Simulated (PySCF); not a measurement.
# Excited-state calculation of C5H11AlS

System: C5H11AlS, SMILES [AlH3-][S@@+]1C[C@H]2C[C@H]2C1.
Method: TDDFT PBE0/def2-SVPD, vertical, gas phase, core orbitals frozen in the response (PySCF 2.14.0).

The geometry comes from this level: GFN2-xTB.

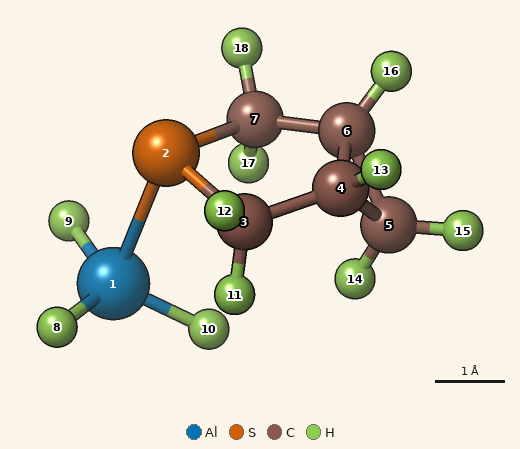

Figure 1. The input geometry (ball-and-stick view, seen at a tilt; atoms are numbered from 1 in the order of the input). Sticks mark near contacts. Bond lengths as drawn: Al–H 1.57 Å, Al–S 2.44 Å, C–C 1.50 to 1.51 Å, C–H 1.08 to 1.10 Å and C–S 1.83 Å.

**Key numbers**

```csv
quantity,value
outcome,converged
total energy,−836.913748 hartree
HOMO,−7.46 eV
LUMO,−0.18 eV
dipole moment,4.65 D
mean polarisability,103.61 a.u.
lowest singlet excitation,5.92 eV
hardware,"1 CPU thread, shared host"
wall time,1.7 min
peak memory,0.96 GiB
```

**The input**
```
{"job": {"kind": "uv", "xc": "PBE0", "basis": "def2-SVPD", "nstates": 8, "ntriplets": 3}, "charge": 0, "multiplicity": 1}
Al     2.522588    -1.044349    -0.070074
S      1.079996     0.923700    -0.159379
C     -0.070194     0.201572    -1.387458
C     -1.411993     0.067642    -0.710227
C     -1.651425    -1.132691     0.154491
C     -1.330018     0.187608     0.786411
C      0.076162     0.415767     1.284089
H      3.110775    -0.808238    -1.504958
H      3.246043    -0.576216     1.241020
H      1.433040    -2.170454     0.079180
H      0.336232    -0.761435    -1.716958
H     -0.102262     0.886695    -2.232050
H     -2.247290     0.509382    -1.235788
H     -0.888015    -1.896110     0.172352
H     -2.657550    -1.513809     0.241133
H     -2.107669     0.715392     1.321234
H      0.523917    -0.487145     1.715018
H      0.128903     1.224247     2.010304
```

The first line tells a small driver script what to run in PySCF; the rest is the geometry in Å.

Command:
```bash
OMP_NUM_THREADS=1 python <driver script> task.json out
```

**What the program printed**
```
coarse grid: 15504 points
cycle   1  E = -836.7884886035  dE =  7.799e-01  |g| = 2.712e-01  |ddm| = 6.868e+00
cycle   2  E = -836.7961529632  dE = -7.664e-03  |g| = 2.516e-01  |ddm| = 1.316e+00
cycle   3  E = -836.8123320217  dE = -1.618e-02  |g| = 5.487e-02  |ddm| = 6.162e-01
cycle   4  E = -836.8131355163  dE = -8.035e-04  |g| = 1.258e-02  |ddm| = 1.861e-01
cycle   5  E = -836.8131769818  dE = -4.147e-05  |g| = 6.066e-03  |ddm| = 5.331e-02
cycle   6  E = -836.8131861517  dE = -9.170e-06  |g| = 9.469e-04  |ddm| = 1.319e-02
final grid: 138768 points
cycle   7  E = -836.9137285832  dE = -7.386e-05  |g| = 8.562e-03  |ddm| = 2.868e-01
cycle   8  E = -836.9137145757  dE =  1.401e-05  |g| = 1.117e-02  |ddm| = 4.731e-02
cycle   9  E = -836.9137482296  dE = -3.365e-05  |g| = 8.439e-04  |ddm| = 2.311e-02
cycle  10  E = -836.9137484129  dE = -1.833e-07  |g| = 2.786e-04  |ddm| = 4.129e-03
cycle  11  E = -836.9137484307  dE = -1.775e-08  |g| = 9.368e-05  |ddm| = 9.858e-04
cycle  12  E = -836.9137484330  dE = -2.387e-09  |g| = 1.490e-05  |ddm| = 3.370e-04
cycle  13  E = -836.9137484331  dE = -6.594e-11  |g| = 4.071e-06  |ddm| = 6.152e-05
```

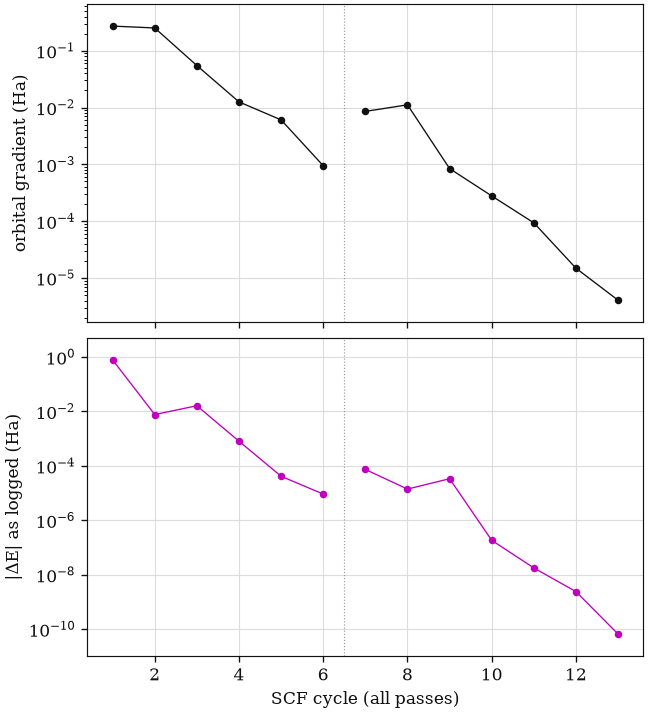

Figure 2. Convergence of the self-consistent field: orbital gradient and size of the energy change against the SCF cycle. The dotted line marks the change from a coarse to the final integration grid. The first 6 cycles use a coarse grid, the final grid takes over at cycle 7, and the field converges after 13 cycles in all.

```
converged SCF energy = -836.9137484331

Static polarisability (au): isotropic 103.611, principal 95.469 98.725 116.641

Singlet excitations
state   eV       nm        f      main configurations
  1   5.9176    209.5   0.00001   H->L 0.71, H-2->L 0.26
  2   6.3618    194.9   0.01158   H->L+1 0.83, H->L+2 0.11
  3   6.4295    192.8   0.02161   H-1->L 0.97
  4   6.4423    192.5   0.00098   H-2->L 0.72, H->L 0.26
  5   6.5665    188.8   0.00074   H-1->L+1 0.81, H-1->L+2 0.12
  6   6.9146    179.3   0.06128   H->L+2 0.52, H-2->L+1 0.34, H->L+1 0.10
  7   6.9468    178.5   0.00079   H-3->L 0.97
  8   7.0467    175.9   0.06892   H-2->L+1 0.37, H->L+3 0.37, H->L+2 0.22

Triplet excitations (Tamm-Dancoff, eV): 5.5173 5.8657 6.0303
```

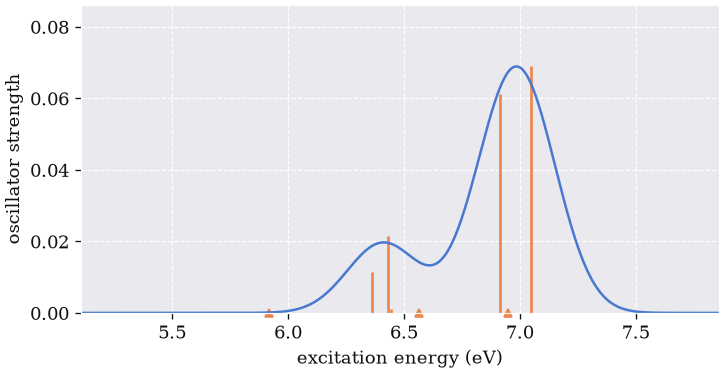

Figure 3. Computed excitations as sticks (degenerate states added up, dark ones marked on the axis), with a Gaussian envelope of 0.35 eV full width at half maximum, scaled to the tallest. Of the 8 states the lowest lies at 5.92 eV (f = 0.000); the strongest line is at 7.05 eV, or 176 nm (f = 0.069).

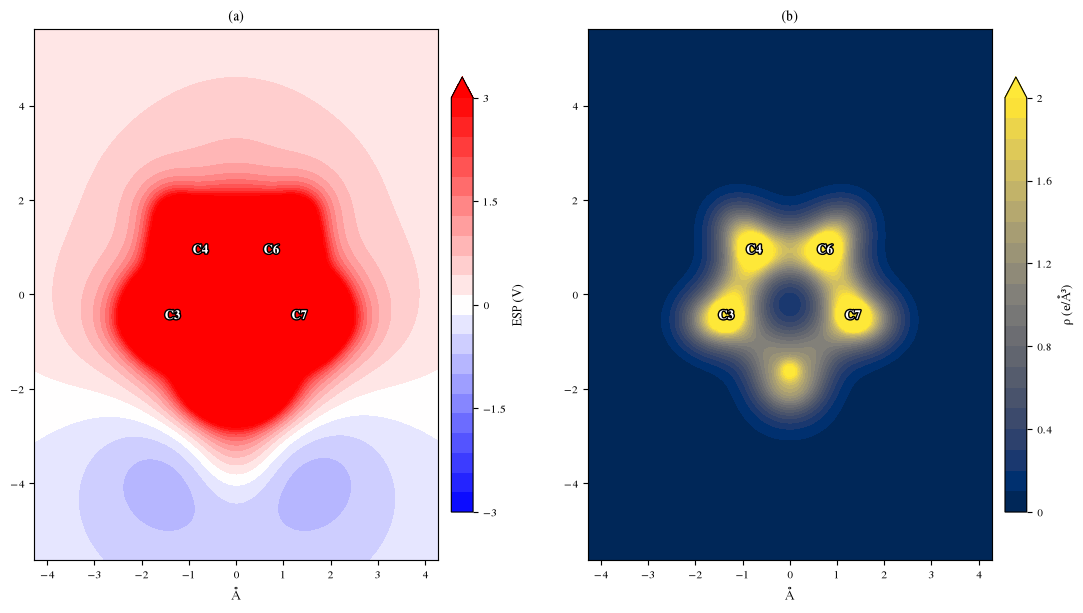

Figure 4. (a) molecular electrostatic potential; (b) electron density on the plane of atoms C3, C4 and C6. Atoms in the plane: C. C–C (1.51 Å): ρ is about 1.7 e/Å³ halfway.

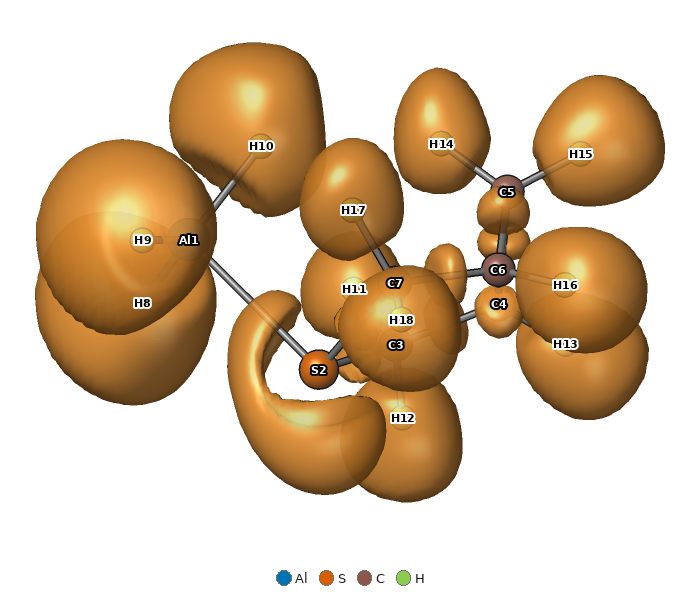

Figure 5. Isosurface of the electron localisation function at 0.85 (orange), seen from the side. Only the valence region is drawn (cores and ρ < 0.01 e/Å³ removed). Along the contacts the grid gives the following. C–C (1.50 Å): the ELF peaks at about 0.90 between the atoms, which marks localised, shared-pair bonding. C–S (1.83 Å): the ELF peaks at about 0.90 between the atoms, which marks a shared electron pair.

Hardware used: one thread of Arm Neoverse N1. The machine was shared with other jobs.
